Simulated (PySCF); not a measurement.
## Geometry relaxation, with input and output: C₃H₆OSi

System: C₃H₆OSi.
Method: PBE0-D3(BJ)/def2-SVP geometry optimisation, gas phase (PySCF 2.14.0).

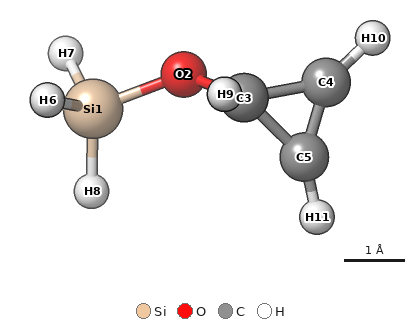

**Figure 1.** The input geometry (ball-and-stick view, seen at a tilt; atoms are numbered from 1 in the order of the input).

The input:
```
{"job": {"xc": "PBE0", "basis": "def2-SVP", "d3": "d3bj", "grid": 1, "shake": 0.01, "kind": "geom"}, "charge": 0, "multiplicity": 1}
Si     1.754920     0.494120    -0.742240
O      0.392000     0.641890     0.154640
C     -0.891600     0.096910    -0.023690
C     -1.687770    -0.096360     1.184750
C     -1.220170    -1.188130     0.650100
H      1.493190     1.000730    -2.115640
H      2.634440     1.381040     0.011130
H      2.218640    -0.861530    -0.837840
H     -1.301380     0.364200    -0.960880
H     -2.280000     0.376770     1.967220
H     -1.074160    -2.235470     0.696780
```

The first line tells a small driver script what to run in PySCF; the rest is the geometry in Å.

Run on 1 CPU thread, shared host.

Command:
```bash
OMP_NUM_THREADS=1 python <driver script> task.json out
```

Output:
```
step   0  E = -481.98757416  max force = 0.028370
step   1  E = -481.99399382  max force = 0.010223
step   2  E = -481.99434110  max force = 0.003793
step   3  E = -481.99445831  max force = 0.002576
step   4  E = -481.99451770  max force = 0.001005
step   5  E = -481.99454953  max force = 0.001394
step   6  E = -481.99455603  max force = 0.000922
step   7  E = -481.99456120  max force = 0.000430
optimisation converged
```

Trajectory as extended XYZ (Å, eV, eV/Å), 8 frames, from step=0 to step=7:
```
11
Properties=species:S:1:pos:R:3:forces:R:3 step=0 energy=-13115.54994
Si    1.7549    0.4941   -0.7422   -0.5803   1.0008  -0.2094
O     0.3920    0.6419    0.1546   -0.9729  -0.0450   0.4512
C    -0.8916    0.0969   -0.0237    1.3411  -0.5687   1.3392
C    -1.6878   -0.0964    1.1847   -0.6500   0.0096   0.2686
C    -1.2202   -1.1881    0.6501   -0.0463   1.1591  -0.1144
H     1.4932    1.0007   -2.1156    0.1475   0.0567  -0.2744
H     2.6344    1.3810    0.0111    0.7493   0.2174   0.0317
H     2.2186   -0.8615   -0.8378    0.5077  -1.1384  -0.0426
H    -1.3014    0.3642   -0.9609   -0.7475   0.4336  -1.4588
H    -2.2800    0.3768    1.9672    0.1185   0.0283   0.0071
H    -1.0742   -2.2355    0.6968    0.1329  -1.1533   0.0019
11
Properties=species:S:1:pos:R:3:forces:R:3 step=1 energy=-13115.72463
Si    1.5135    0.1997   -0.7158    0.0930  -0.2926  -0.0391
O     0.1351    0.2985    0.2100    0.1953   0.0950   0.1010
C    -1.0924   -0.3192   -0.0323   -0.3238   0.2505  -0.5257
C    -1.9905   -0.5544    1.1117    0.0215   0.1700   0.1664
C    -1.4308   -1.6117    0.5967    0.0179  -0.4298   0.0137
H     1.2796    0.6866   -2.1109   -0.0391   0.0119  -0.0111
H     2.5597    1.0350   -0.0664   -0.0759   0.0513   0.0421
H     2.0204   -1.2172   -0.7930   -0.0860   0.1316  -0.0118
H    -1.5108   -0.0352   -1.0268    0.2096  -0.1016   0.3184
H    -2.5941   -0.0925    1.8898   -0.0558  -0.0243  -0.0355
H    -1.2787   -2.6924    0.6284    0.0432   0.1381  -0.0185
11
Properties=species:S:1:pos:R:3:forces:R:3 step=2 energy=-13115.73408
Si    1.5064    0.1819   -0.7145    0.0370  -0.0637  -0.0382
O     0.1400    0.3096    0.2227    0.0248   0.1851   0.1100
C    -1.0942   -0.2945   -0.0309   -0.0279  -0.1035  -0.1505
C    -1.9978   -0.5540    1.1049    0.1509   0.0187   0.0740
C    -1.4032   -1.5992    0.5963   -0.1951  -0.0520  -0.0135
H     1.2579    0.6753   -2.1060   -0.0050  -0.0067  -0.0073
H     2.5516    1.0162   -0.0628   -0.0149   0.0156   0.0034
H     1.9851   -1.2363   -0.7967   -0.0244   0.0175  -0.0103
H    -1.4949   -0.0196   -1.0239    0.0612  -0.0176   0.0585
H    -2.6235   -0.1112    1.8765   -0.0394  -0.0122  -0.0175
H    -1.2164   -2.6710    0.6257    0.0327   0.0189  -0.0086
11
Properties=species:S:1:pos:R:3:forces:R:3 step=3 energy=-13115.73726
Si    1.5052    0.1809   -0.7118    0.0189   0.0511  -0.0404
O     0.1469    0.3231    0.2347   -0.0549  -0.0048   0.1209
C    -1.0818   -0.2955   -0.0270   -0.0058  -0.0599   0.0914
C    -1.9887   -0.5550    1.1072    0.1092  -0.0362  -0.0263
C    -1.4116   -1.6050    0.5873   -0.0399   0.1325   0.0033
H     1.2374    0.6526   -2.1082    0.0104  -0.0114  -0.0013
H     2.5425    1.0370   -0.0763    0.0202  -0.0067  -0.0182
H     1.9803   -1.2345   -0.7791    0.0202  -0.0467  -0.0054
H    -1.4691   -0.0164   -1.0170   -0.0727   0.0395  -0.1146
H    -2.6160   -0.1132    1.8782   -0.0347  -0.0080  -0.0194
H    -1.2340   -2.6768    0.6032    0.0289  -0.0494   0.0101
11
Properties=species:S:1:pos:R:3:forces:R:3 step=4 energy=-13115.73888
Si    1.5016    0.1798   -0.7080    0.0058   0.0142  -0.0324
O     0.1447    0.3306    0.2426   -0.0178   0.0223   0.0490
C    -1.0830   -0.2885   -0.0264    0.0080  -0.0473   0.0517
C    -1.9876   -0.5571    1.1063    0.0496  -0.0099   0.0089
C    -1.4044   -1.6014    0.5836   -0.0294   0.0402  -0.0194
H     1.2314    0.6405   -2.1074    0.0030  -0.0041   0.0008
H     2.5475    1.0352   -0.0857    0.0071  -0.0057  -0.0074
H     1.9710   -1.2395   -0.7693    0.0105  -0.0185   0.0025
H    -1.4721   -0.0067   -1.0175   -0.0288   0.0253  -0.0439
H    -2.6207   -0.1229    1.8771   -0.0243  -0.0046  -0.0185
H    -1.2175   -2.6727    0.5961    0.0164  -0.0119   0.0086
11
Properties=species:S:1:pos:R:3:forces:R:3 step=5 energy=-13115.73975
Si    1.4957    0.1769   -0.7043   -0.0128  -0.0252  -0.0019
O     0.1481    0.3498    0.2608   -0.0104   0.0083   0.0141
C    -1.0780   -0.2733   -0.0153    0.0153  -0.0116  -0.0717
C    -1.9892   -0.5640    1.1055    0.0119   0.0479   0.0623
C    -1.3922   -1.5958    0.5760    0.0216  -0.0512  -0.0431
H     1.2111    0.6096   -2.1097   -0.0074   0.0040   0.0039
H     2.5569    1.0369   -0.1153   -0.0036  -0.0014   0.0047
H     1.9566   -1.2479   -0.7457   -0.0005   0.0137   0.0083
H    -1.4651    0.0180   -1.0073   -0.0004  -0.0024   0.0248
H    -2.6409   -0.1474    1.8704   -0.0074   0.0002  -0.0085
H    -1.1920   -2.6656    0.5762   -0.0062   0.0178   0.0070
11
Properties=species:S:1:pos:R:3:forces:R:3 step=6 energy=-13115.73992
Si    1.4915    0.1746   -0.7014   -0.0023  -0.0111   0.0055
O     0.1448    0.3568    0.2637    0.0120   0.0069  -0.0474
C    -1.0785   -0.2692   -0.0186    0.0071   0.0132   0.0067
C    -1.9818   -0.5652    1.1070   -0.0175  -0.0170   0.0164
C    -1.3875   -1.5945    0.5685    0.0024  -0.0150  -0.0128
H     1.2035    0.5935   -2.1101   -0.0045   0.0025   0.0019
H     2.5526    1.0408   -0.1216    0.0010  -0.0003   0.0024
H     1.9527   -1.2502   -0.7282    0.0004   0.0090   0.0047
H    -1.4701    0.0272   -1.0071    0.0087   0.0028   0.0219
H    -2.6320   -0.1531    1.8757   -0.0015   0.0030  -0.0057
H    -1.1843   -2.6635    0.5635   -0.0058   0.0061   0.0065
11
Properties=species:S:1:pos:R:3:forces:R:3 step=7 energy=-13115.74006
Si    1.4923    0.1745   -0.7026    0.0000  -0.0049   0.0060
O     0.1451    0.3574    0.2610    0.0012   0.0014  -0.0221
C    -1.0788   -0.2687   -0.0176   -0.0001   0.0093   0.0040
C    -1.9812   -0.5662    1.1087    0.0009  -0.0113   0.0099
C    -1.3880   -1.5950    0.5675    0.0018  -0.0019  -0.0073
H     1.2036    0.5899   -2.1122   -0.0017   0.0005  -0.0001
H     2.5516    1.0436   -0.1239    0.0003   0.0001   0.0000
H     1.9564   -1.2491   -0.7245    0.0009   0.0027   0.0013
H    -1.4725    0.0296   -1.0043    0.0020   0.0024   0.0082
H    -2.6305   -0.1548    1.8784   -0.0029   0.0017  -0.0038
H    -1.1869   -2.6641    0.5610   -0.0025   0.0000   0.0040
```

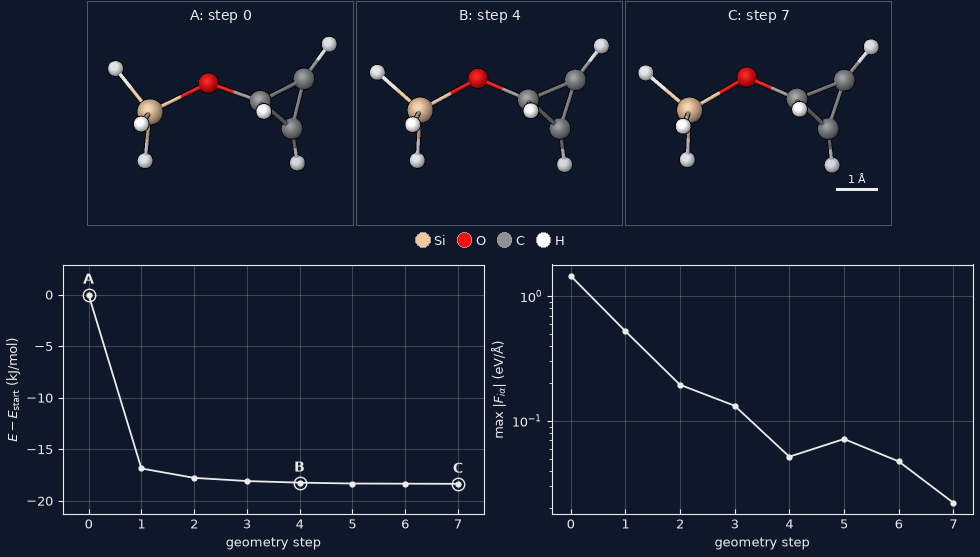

**Figure 2.** Frames of the relaxation (ball-and-stick view, seen at a tilt) above the curves, on which the letters mark them (steps are counted from 0).

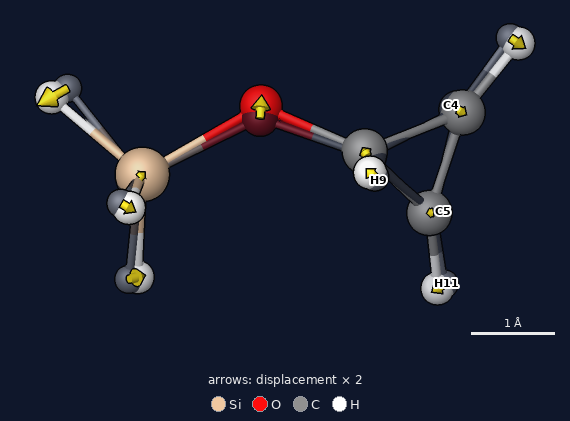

**Figure 3.** Start (faint) and end (solid) with the displacements as yellow arrows, magnified 2 times (ball-and-stick view, seen at a tilt). The two geometries are laid on each other by the best rigid fit. The energy falls by 18.3 kJ/mol in 7 geometry steps. The largest force component goes from 1.5 to 0.022 eV/Å. The atom that moves furthest after the best rigid fit is H7 (0.24 Å). By element the largest moves are H 0.24 Å, O 0.16 Å, C 0.07 Å, Si 0.06 Å. Among the contacts that change: Si1–H8 1.436 → 1.497 Å, C3–H9 1.057 → 1.103 Å, C5–H11 1.058 → 1.088 Å, Si1–H7 1.459 → 1.487 Å. Among the angles that change: Si1–O2–C3 130.9° → 122.8°, O2–Si1–H7 99.4° → 106.7°, H7–Si1–H8 114.4° → 109.9°. (Atoms are counted from 1 in the order of the input.)

Summary:

| quantity | value |
| --- | --- |
| outcome | converged |
| total energy | −481.994561 hartree |
| dipole moment | 1.32 D |
| point group | C1 |
| wall time | 27 s |
| peak memory | 0.43 GiB |

Hardware used: one thread of Arm Neoverse V1. The machine was shared with other jobs.
